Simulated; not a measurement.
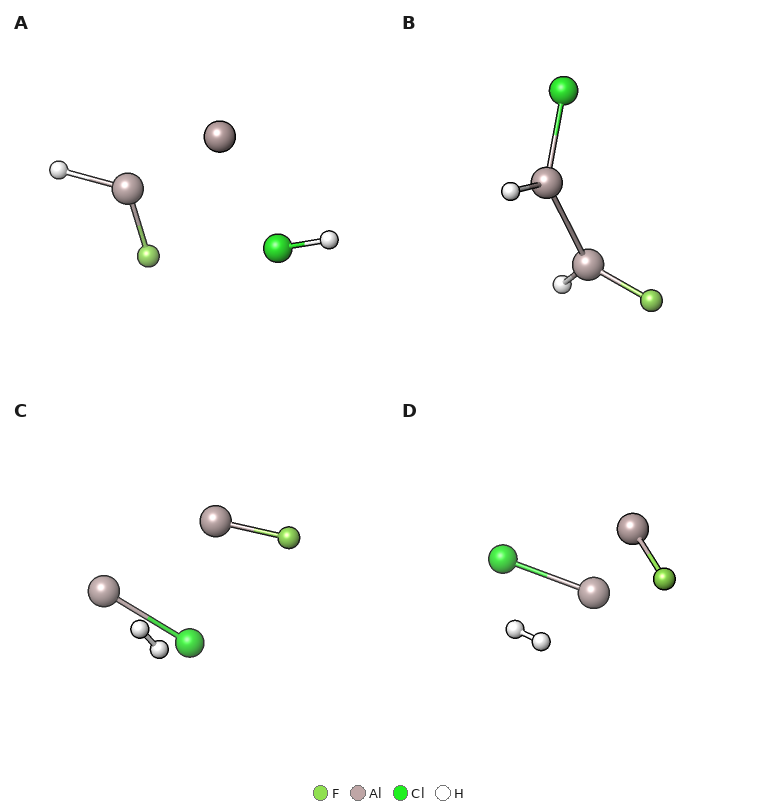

4 stationary structures of one formula. Geometries: PBE0-D4/def2-TZVP. Electronic energies: RHF-CCSD(T) (frozen core)/def2-TZVPP, without zero-point energy. No frequency run is at hand to confirm each as a minimum.

Which structure is the most stable?

B is lowest (C1); D lies 26.2 kcal/mol above it (C1), C lies 26.8 kcal/mol above it (C1), A lies 63.9 kcal/mol above it (Cs).

Timing: 4 timed runs behind this (CCSD(T)/def2-TZVPP; inputs of 6 atoms) needed 28 to 30 s of wall time each, on 2 threads of Arm Neoverse V2. The hosts were shared with other jobs. The program was a development build.
